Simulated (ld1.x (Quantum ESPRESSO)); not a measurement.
**Vanadium: generating and testing a TM potential**

Aim: build the potential from the settings below, then test how well it stands in for the atom: other configurations, scattering, ghost states and the plane-wave cutoff that it needs.

The numbers are computed with ld1.x (Quantum ESPRESSO) 7.5 (revPBE, scalar-relativistic, spin-unpolarised reference atom).

**1. Starting point**

Typed settings, in words:

```
element                        : vanadium (V, Z = 23)
type                           : norm-conserving Troullier–Martins (Kleinman–Bylander form)
frozen core                    : [Ne]
valence charge                 : 13
reference configuration        : 3s2 3p6 3d3 4s2 4p0
partial waves                  : 3p (bound): rc 0.85 bohr; 3d (bound): rc 1.30 bohr; 3s (bound): rc 1.65 bohr
occupied shells without a wave : 4s
local potential                : the s channel
core correction                : Bessel-smoothed model core inside 0.40 bohr
```

The nodes and maxima of the atom's own shells, from an earlier all-electron run, set the scale for the radii.

All-electron outer shells of the reference configuration (revPBE, scalar-relativistic, ld1.x):

```json
{"shell": "2s", "level (eV)": "-602.76", "outermost node (bohr)": "0.09", "outermost maximum (bohr)": "0.26"}
{"shell": "2p", "level (eV)": "-503.11", "outermost node (bohr)": "–", "outermost maximum (bohr)": "0.21"}
{"shell": "3s", "level (eV)": "-70.29", "outermost node (bohr)": "0.38", "outermost maximum (bohr)": "0.82"}
{"shell": "3p", "level (eV)": "-44.05", "outermost node (bohr)": "0.35", "outermost maximum (bohr)": "0.84"}
{"shell": "3d", "level (eV)": "-5.11", "outermost node (bohr)": "–", "outermost maximum (bohr)": "0.90"}
{"shell": "4s", "level (eV)": "-4.66", "outermost node (bohr)": "1.17", "outermost maximum (bohr)": "2.79"}
{"shell": "4p", "level (eV)": "-1.43", "outermost node (bohr)": "1.30", "outermost maximum (bohr)": "3.63"}
```

**2. The generation run**

Contents of V.in:

```
 &input
   title='V', zed=23., rel=1, dft='REVPBE', iswitch=3,
   config='[Ar] 3d3 4s2 4p0',
   nld=3, rlderiv=1.80, eminld=-7.0, emaxld=5.0, deld=0.02
 /
 &inputp
   pseudotype=2, tm=.true., lloc=0,
   nlcc=.true., new_core_ps=.true., rcore=0.40,
   file_pseudopw='V.UPF', file_wfcaegen='ae.wfc', file_wfcncgen='nc.wfc', file_beta='beta', file_chi='chi'
 /
3
3P  2  1   6.00   0.00  0.85  0.85  0.0
3D  3  2   3.00   0.00  1.30  1.30  0.0
3S  1  0   2.00   0.00  1.65  1.65  0.0
 &test
   configts(1)='3s2 3p6 3d3 4s2 4p0'
 /
```

Command:

```bash
$ ld1.x < V.in > V.out
```

Output in V.out (without the banner and most projector matrices):

```text
     Program LD1 v.7.5
     --------------------------- All-electron run ----------------------------

     V
     scalar relativistic calculation

     atomic number is 23.00
     dft =REVPBE   lsd =0 sic =0 latt =0  beta=0.20 tr2=1.0E-14
     Exchange-correlation= REVPBE
                           (   1   4   4   4   0   0   0)
     mesh =1181 r(mesh) = 100.93793 a.u. xmin = -7.00 dx = 0.01250
     1 Ry =  13.60569312 eV, c = 137.03599908

     n l     nl                  e(Ry)          e(Ha)          e(eV)
     1 0     1S 1( 2.00)      -394.3390      -197.1695     -5365.2550
     2 0     2S 1( 2.00)       -44.3021       -22.1510      -602.7607
     2 1     2P 1( 6.00)       -36.9779       -18.4890      -503.1104
     3 0     3S 1( 2.00)        -5.1665        -2.5833       -70.2944
     3 1     3P 1( 6.00)        -3.2376        -1.6188       -44.0502
     3 2     3D 1( 3.00)        -0.3758        -0.1879        -5.1131
     4 0     4S 1( 2.00)        -0.3422        -0.1711        -4.6564
     4 1     4P 1( 0.00)        -0.1048        -0.0524        -1.4265

     final scf error:  7.4E-15 reached in  27 iterations

     Etot =   -1898.272675 Ry,    -949.136337 Ha,  -25827.315478 eV

     Ekin =    1915.864411 Ry,     957.932205 Ha,   26066.663241 eV
     Encl =   -4517.669233 Ry,   -2258.834617 Ha,  -61466.021218 eV
     Eh   =     794.023562 Ry,     397.011781 Ha,   10803.240915 eV
     Exc  =     -90.491414 Ry,     -45.245707 Ha,   -1231.198416 eV

     normalization and overlap integrals

     s(1S/1S) =  1.000000  <r> =   0.0664  <r2> =    0.0059  r(max) =   0.0435
     s(2S/2S) =  1.000000  <r> =   0.3081  <r2> =    0.1122  r(max) =   0.2565
     s(2P/2P) =  1.000000  <r> =   0.2740  <r2> =    0.0925  r(max) =   0.2074
     s(3S/3S) =  1.000000  <r> =   0.9482  <r2> =    1.0372  r(max) =   0.8204
     s(3P/3P) =  1.000000  <r> =   1.0163  <r2> =    1.2175  r(max) =   0.8411
     s(3D/3D) =  1.000000  <r> =   1.4487  <r2> =    2.8553  r(max) =   0.8954
     s(4S/4S) =  1.000000  <r> =   3.3600  <r2> =   13.0705  r(max) =   2.7927
     s(4P/4P) =  1.000000  <r> =   4.7979  <r2> =   27.4640  r(max) =   3.6310

     ------------------------ End of All-electron run ------------------------

     --------------------- Generating NC pseudopotential ---------------------

      Generating local pot.: lloc=0, matching radius rcloc =   1.6500

      Computing core charge for nlcc:

       r > 0.40 : true rho core
      Core charge pseudized with two Bessel functions
      Integrated core pseudo-charge :   9.92

      Wfc   3P  rcut= 0.852  Using Troullier-Martins method

      Wfc   3D  rcut= 1.303  Using Troullier-Martins method

     ------------------- End of pseudopotential generation -------------------

     [... the all-electron block is printed once more ...]


     Computing logarithmic derivative in   1.79190
     Computing logarithmic derivative in   1.79190
     Computing the partial wave expansion
       no projector for channel:   0
     R is outside the sphere for l=    1 j= 0.00
     R is outside the sphere for l=    2 j= 0.00

     ---------------------- Testing the pseudopotential ----------------------

     V
     scalar relativistic calculation

     atomic number is 23.00   valence charge is 13.00
     dft =REVPBE   lsd =0 sic =0 latt =0  beta=0.20 tr2=1.0E-14
     mesh =1181 r(mesh) = 100.93793 xmin = -7.00 dx = 0.01250

     n l     nl             e AE (Ry)        e PS (Ry)    De AE-PS (Ry)
     1 0     3S   1( 2.00)       -5.16654       -5.16654       -0.00000
     2 1     3P   1( 6.00)       -3.23763       -3.23768        0.00005
     3 2     3D   1( 3.00)       -0.37581       -0.37580       -0.00000
     2 0     4S   1( 2.00)       -0.34224       -0.40782        0.06559  !
     3 1     4P   1( 0.00)       -0.10485       -0.11331        0.00846  !

     eps = 5.8E-15  iter = 23

     Etot =   -1898.272675 Ry,    -949.136337 Ha,  -25827.315478 eV
     Etotps =  -184.043884 Ry,     -92.021942 Ha,   -2504.044603 eV

     Ekin =      63.622083 Ry,      31.811041 Ha,     865.622532 eV
     Encl =    -289.104059 Ry,    -144.552030 Ha,   -3933.461109 eV
     Ehrt =     118.452602 Ry,      59.226301 Ha,    1611.629747 eV
     Ecxc =     -57.461214 Ry,     -28.730607 Ha,    -781.799649 eV
     (Ecc =     -38.382099 Ry,     -19.191050 Ha,    -522.215063 eV)
     Epseu=     -19.553294 Ry,      -9.776647 Ha,    -266.036123 eV

     ---------------------- End of pseudopotential test ----------------------
```

Wall time 1.6 s (1 thread, shared host). (Generation and the later configuration tests together.)

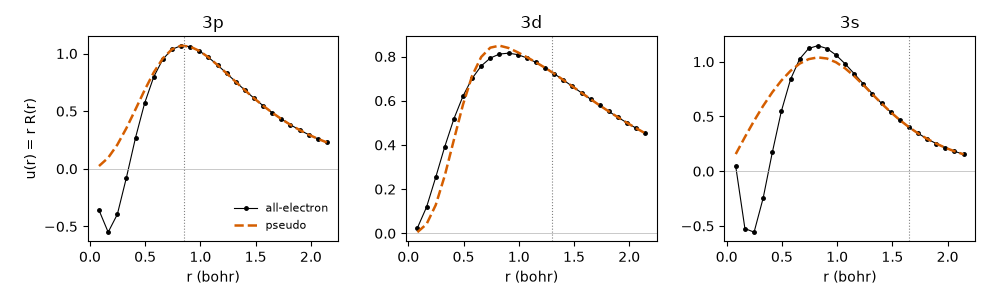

All-electron and pseudo partial waves (3p, 3d, 3s), with the matching radii dotted. The curves join 26 sampled radii, too few to resolve the innermost nodes.

**3. Configuration tests**

Contents of V.test.in:

```
 &input
   title='V', zed=23., rel=1, dft='REVPBE', iswitch=2,
   config='[Ar] 3d3 4s2 4p0'
 /
 &test
   file_pseudo='V.UPF', nconf=8,
   configts(1)='3s2 3p6 3d3 4s2 4p0',
   configts(2)='3s2 3p6 3d3 4s1 4p0',
   configts(3)='3s2 3p6 3d3 4s0 4p0',
   configts(4)='3s2 3p6 3d2 4s0 4p0',
   configts(5)='3s2 3p6 3d3.5 4s1.5 4p0',
   configts(6)='3s2 3p6 3d3 4s1 4p1',
   configts(7)='3s2 3p6 3d3 4s0 4p1',
   configts(8)='3s2 3p6 3d3 4s0 4p2'
 /
```

Command:

```bash
$ ld1.x < V.test.in > V.test.out
```

V.test.out, the pseudopotential blocks, each with the warnings that came before it:

```text
     ---------------------- Testing the pseudopotential ----------------------

     V
     scalar relativistic calculation

     atomic number is 23.00   valence charge is 13.00
     dft =REVPBE   lsd =0 sic =0 latt =0  beta=0.20 tr2=1.0E-14
     mesh =1181 r(mesh) = 100.93793 xmin = -7.00 dx = 0.01250

     n l     nl             e AE (Ry)        e PS (Ry)    De AE-PS (Ry)
     1 0     3S   1( 2.00)       -5.16654       -5.16654       -0.00000
     2 1     3P   1( 6.00)       -3.23763       -3.23768        0.00005
     3 2     3D   1( 3.00)       -0.37581       -0.37580       -0.00000
     2 0     4S   1( 2.00)       -0.34224       -0.40782        0.06559  !
     3 1     4P   1( 0.00)       -0.10485       -0.11331        0.00846  !

     eps = 2.4E-15  iter = 25

     Etot =   -1898.272675 Ry,    -949.136337 Ha,  -25827.315477 eV
     Etotps =  -184.043883 Ry,     -92.021942 Ha,   -2504.044598 eV

     Ekin =      63.622082 Ry,      31.811041 Ha,     865.622529 eV
     Encl =    -289.104058 Ry,    -144.552029 Ha,   -3933.461094 eV
     Ehrt =     118.452601 Ry,      59.226300 Ha,    1611.629736 eV
     Ecxc =     -57.461214 Ry,     -28.730607 Ha,    -781.799648 eV
     (Ecc =     -38.382099 Ry,     -19.191050 Ha,    -522.215063 eV)
     Epseu=     -19.553294 Ry,      -9.776647 Ha,    -266.036120 eV

     ---------------------- End of pseudopotential test ----------------------

     ---------------------- Testing the pseudopotential ----------------------

     V
     [...]
     n l     nl             e AE (Ry)        e PS (Ry)    De AE-PS (Ry)
     1 0     3S   1( 2.00)       -5.72273       -5.79022        0.06749  !
     2 1     3P   1( 6.00)       -3.79473       -3.85907        0.06434  !
     3 2     3D   1( 3.00)       -0.92254       -0.98219        0.05965  !
     2 0     4S   1( 1.00)       -0.79279       -0.92976        0.13697  !
     3 1     4P   1( 0.00)       -0.49694       -0.55956        0.06262  !

     eps = 3.8E-15  iter = 17

     Etot =   -1897.709652 Ry,    -948.854826 Ha,  -25819.655159 eV
     Etotps =  -183.381332 Ry,     -91.690666 Ha,   -2495.030125 eV
     dEtot_ae =       0.563023 Ry
     dEtot_ps =       0.662552 Ry,   Delta E=      -0.099529 Ry

     [...]
     ---------------------- End of pseudopotential test ----------------------

     ---------------------- Testing the pseudopotential ----------------------

     V
     [...]
     n l     nl             e AE (Ry)        e PS (Ry)    De AE-PS (Ry)
     1 0     3S   1( 2.00)       -6.37839       -6.52402        0.14562  !
     2 1     3P   1( 6.00)       -4.44977       -4.58720        0.13743  !
     3 2     3D   1( 3.00)       -1.55908       -1.68688        0.12780  !
     2 0     4S   1( 0.00)       -1.30043       -1.51583        0.21540  !
     3 1     4P   1( 0.00)       -0.95193       -1.07899        0.12706  !

     eps = 6.9E-15  iter = 16

     Etot =   -1896.669785 Ry,    -948.334892 Ha,  -25805.507048 eV
     Etotps =  -182.163097 Ry,     -91.081548 Ha,   -2478.455193 eV
     dEtot_ae =       1.602890 Ry
     dEtot_ps =       1.880787 Ry,   Delta E=      -0.277897 Ry

     [...]
     ---------------------- End of pseudopotential test ----------------------

     Warning: n=2, l=0 expected 1 nodes, found 2
     ---------------------- Testing the pseudopotential ----------------------

     V
     [...]
     n l     nl             e AE (Ry)        e PS (Ry)    De AE-PS (Ry)
     1 0     3S   1( 2.00)       -7.63068       -7.78564        0.15496  !
     2 1     3P   1( 6.00)       -5.67909       -5.82272        0.14363  !
     3 2     3D   1( 2.00)       -2.70967       -2.84557        0.13590  !
     2 0     4S   1( 0.00)       -2.03837       -2.32802        0.28965  !
     3 1     4P   1( 0.00)       -1.60878       -1.77655        0.16777  !

     eps = 5.7E-15  iter = 17

     Etot =   -1894.552896 Ry,    -947.276448 Ha,  -25776.705307 eV
     Etotps =  -179.913360 Ry,     -89.956680 Ha,   -2447.845968 eV
     dEtot_ae =       3.719779 Ry
     dEtot_ps =       4.130523 Ry,   Delta E=      -0.410744 Ry

     [...]
     ---------------------- End of pseudopotential test ----------------------

     ---------------------- Testing the pseudopotential ----------------------

     V
     [...]
     n l     nl             e AE (Ry)        e PS (Ry)    De AE-PS (Ry)
     1 0     3S   1( 2.00)       -5.01517       -5.04089        0.02572  !
     2 1     3P   1( 6.00)       -3.09269       -3.11616        0.02347  !
     3 2     3D   1( 3.50)       -0.26100       -0.28052        0.01952  !
     2 0     4S   1( 1.50)       -0.30757       -0.37669        0.06913  !
     3 1     4P   1( 0.00)       -0.08818       -0.10150        0.01332  !

     eps = 8.3E-15  iter = 20

     Etot =   -1898.268584 Ry,    -949.134292 Ha,  -25827.259822 eV
     Etotps =  -184.011263 Ry,     -92.005632 Ha,   -2503.600777 eV
     dEtot_ae =       0.004091 Ry
     dEtot_ps =       0.032620 Ry,   Delta E=      -0.028530 Ry

     [...]
     ---------------------- End of pseudopotential test ----------------------

     ---------------------- Testing the pseudopotential ----------------------

     V
     [...]
     n l     nl             e AE (Ry)        e PS (Ry)    De AE-PS (Ry)
     1 0     3S   1( 2.00)       -5.27113       -5.29922        0.02808  !
     2 1     3P   1( 6.00)       -3.34237       -3.36753        0.02516  !
     3 2     3D   1( 3.00)       -0.47363       -0.49505        0.02142  !
     2 0     4S   1( 1.00)       -0.40232       -0.48498        0.08267  !
     3 1     4P   1( 1.00)       -0.15206       -0.16578        0.01372  !

     eps = 4.8E-15  iter = 25

     Etot =   -1898.028441 Ry,    -949.014220 Ha,  -25823.992503 eV
     Etotps =  -183.736522 Ry,     -91.868261 Ha,   -2499.862728 eV
     dEtot_ae =       0.244234 Ry
     dEtot_ps =       0.307362 Ry,   Delta E=      -0.063128 Ry

     [...]
     ---------------------- End of pseudopotential test ----------------------

     ---------------------- Testing the pseudopotential ----------------------

     V
     [...]
     n l     nl             e AE (Ry)        e PS (Ry)    De AE-PS (Ry)
     1 0     3S   1( 2.00)       -5.81715       -5.91690        0.09976  !
     2 1     3P   1( 6.00)       -3.88874       -3.98127        0.09253  !
     3 2     3D   1( 3.00)       -1.00885       -1.09211        0.08326  !
     2 0     4S   1( 0.00)       -0.84434       -0.99593        0.15159  !
     3 1     4P   1( 1.00)       -0.54326       -0.61080        0.06754  !

     eps = 9.2E-15  iter = 18

     Etot =   -1897.410782 Ry,    -948.705391 Ha,  -25815.588834 eV
     Etotps =  -183.003575 Ry,     -91.501787 Ha,   -2489.890478 eV
     dEtot_ae =       0.861892 Ry
     dEtot_ps =       1.040309 Ry,   Delta E=      -0.178416 Ry

     [...]
     ---------------------- End of pseudopotential test ----------------------

     ---------------------- Testing the pseudopotential ----------------------

     V
     [...]
     n l     nl             e AE (Ry)        e PS (Ry)    De AE-PS (Ry)
     1 0     3S   1( 2.00)       -5.36607       -5.42231        0.05623  !
     2 1     3P   1( 6.00)       -3.43724       -3.48690        0.04966  !
     3 2     3D   1( 3.00)       -0.56102       -0.60298        0.04196  !
     2 0     4S   1( 0.00)       -0.45129       -0.54936        0.09807  !
     3 1     4P   1( 2.00)       -0.19253       -0.20988        0.01735  !

     eps = 8.0E-15  iter = 19

     Etot =   -1897.773766 Ry,    -948.886883 Ha,  -25820.527474 eV
     Etotps =  -183.406971 Ry,     -91.703485 Ha,   -2495.378962 eV
     dEtot_ae =       0.498909 Ry
     dEtot_ps =       0.636912 Ry,   Delta E=      -0.138003 Ry

     [...]
     ---------------------- End of pseudopotential test ----------------------
```

Excitation and ionisation energies from 3s2 3p6 3d3 4s2 4p0, with the error of the potential. A star marks tests that logged a warning.

| valence configuration | charge | ΔE all-electron (eV) | error AE − PS (meV) |
| --- | --- | --- | --- |
| 3s2 3p6 3d3 4s1 4p0 | +1 | 7.660 | -1354 |
| 3s2 3p6 3d3 4s0 4p0 | +2 | 21.808 | -3781 |
| 3s2 3p6 3d2 4s0 4p0 * | +3 | 50.610 | -5588 |
| 3s2 3p6 3d3.5 4s1.5 4p0 | 0 | 0.056 | -388 |
| 3s2 3p6 3d3 4s1 4p1 | 0 | 3.323 | -859 |
| 3s2 3p6 3d3 4s0 4p1 | +1 | 11.727 | -2427 |
| 3s2 3p6 3d3 4s0 4p2 | 0 | 6.788 | -1878 |

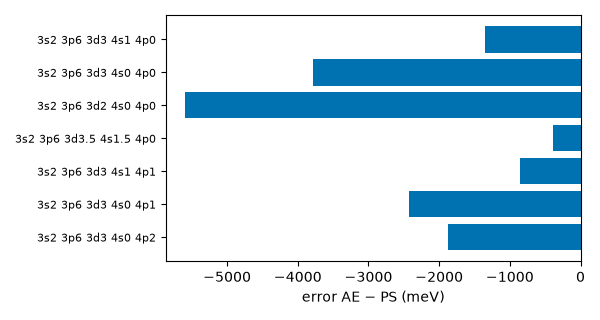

Error of the potential in each test configuration.

**4. Logarithmic derivatives**

Taken from the files of the generation run. The phase is arctan(r·u′/u) with u = r·R, unwrapped, with energies in Ry. A pole is an energy at which the radial function vanishes at the test radius. The pseudo phase is shifted by a multiple of π to meet the all-electron one at the reference energy. Levels narrower than the energy grid can be missing from the poles. The last column is the largest difference on the grid between −1 and +1 Ry.

| channel | radius (bohr) | reference (Ry) | poles AE | poles PS | window around the reference with phases within 0.05 rad (Ry) | largest difference near zero (rad) |
| --- | --- | --- | --- | --- | --- | --- |
| s | 1.79 | -5.17 | -4.75 | -4.76 | below -1.5 | 0.624 |
| p | 1.79 | -3.24 | -2.64 | -2.66 | below 0.4 | 0.072 |
| d | 1.79 | -0.38 | 0.65 | 0.60 | below 2.3 | 0.014 |

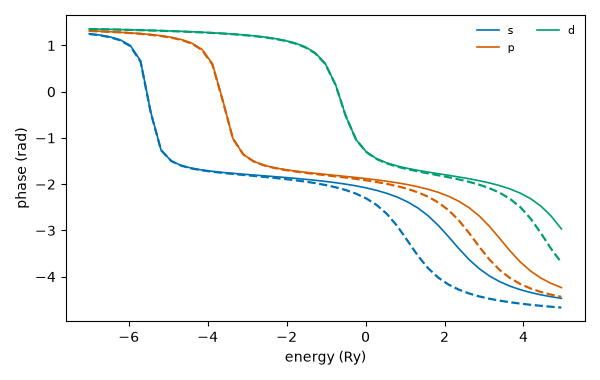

All-electron (solid) and pseudo (dashed) phases against energy.

**5. Cutoff and ghost test in a Bessel basis**

This step uses the generator's waves and projectors in a separate script. Basis: spherical Bessel functions vanishing at 20 bohr, q² up to the cutoff; potential fixed at the reference.

All-electron valence levels (Ry): 3p -3.2376, 4p -0.1048, 3d -0.3758, 3s -5.1665, 4s -0.3422. The lowest levels of each channel (Ry) by cutoff; the last column sums, over occupied levels, occupation times the distance from the level at 400 Ry. A positive value at high cutoff is not a bound level.

```tsv
cutoff (Ry)	p #1	p #2	d #1	s #1	s #2	f #1	Σ f·Δε (mRy)
8	-1.7839	-0.0449	0.0375	-4.9940	-0.3325	0.1025	10458.3
21	-3.0242	-0.0954	0.0182	-5.1522	-0.4062	0.1025	2494.6
45	-3.2270	-0.1124	-0.0948	-5.1661	-0.4075	0.1025	908.8
80	-3.2345	-0.1131	-0.3377	-5.1665	-0.4078	0.1025	133.1
110	-3.2372	-0.1133	-0.3744	-5.1665	-0.4078	0.1025	7.1
140	-3.2372	-0.1133	-0.3757	-5.1665	-0.4078	0.1025	2.9
200	-3.2376	-0.1133	-0.3758	-5.1665	-0.4078	0.1025	0.4
260	-3.2376	-0.1133	-0.3758	-5.1665	-0.4078	0.1025	0.2
400	-3.2377	-0.1133	-0.3758	-5.1665	-0.4078	0.1025	0.0
```

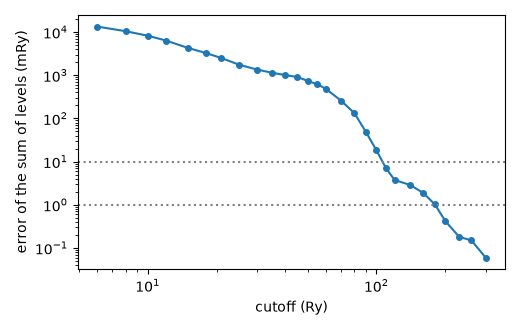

Occupation-weighted error of the valence levels against the cutoff; the dotted lines mark 10 and 1 mRy.

The sum stays within 10 mRy from 110 Ry and within 1 mRy from 200 Ry. The sum leaves out empty levels, which can need more. Ghost test: no level below the all-electron spectrum of its channel (p, d, s, f tested).

**6. Results**

| quantity | value |
| --- | --- |
| cutoffs for 10 and 1 mRy, occupied levels | 110 Ry and 200 Ry |
| bound ghosts | none found |
| largest miss of a reference level | 892 meV (4s) |
| largest test error (AE − PS) | -5588 meV, for 3s2 3p6 3d2 4s0 4p0 (this test logged a warning) |
| largest phase difference near zero energy, channels read | 0.624 rad |

In words: Already in the reference configuration the 4s level is off by 892 meV; it has no partial wave or projector of its own. By total energies transferability is poor: the largest error is 5588 meV on 50.6 eV, for 3s2 3p6 3d2 4s0 4p0. That test lies far up in energy; among those under 40 eV, nearer to bonding, the largest error is 3781 meV. The potential is hard: the looser tolerance needs 110 Ry. The Bessel-basis test finds no level below the valence levels. Of the channels read, s scatters worst near zero energy, by up to 0.62 rad. All of this concerns the isolated atom, not yet a solid.
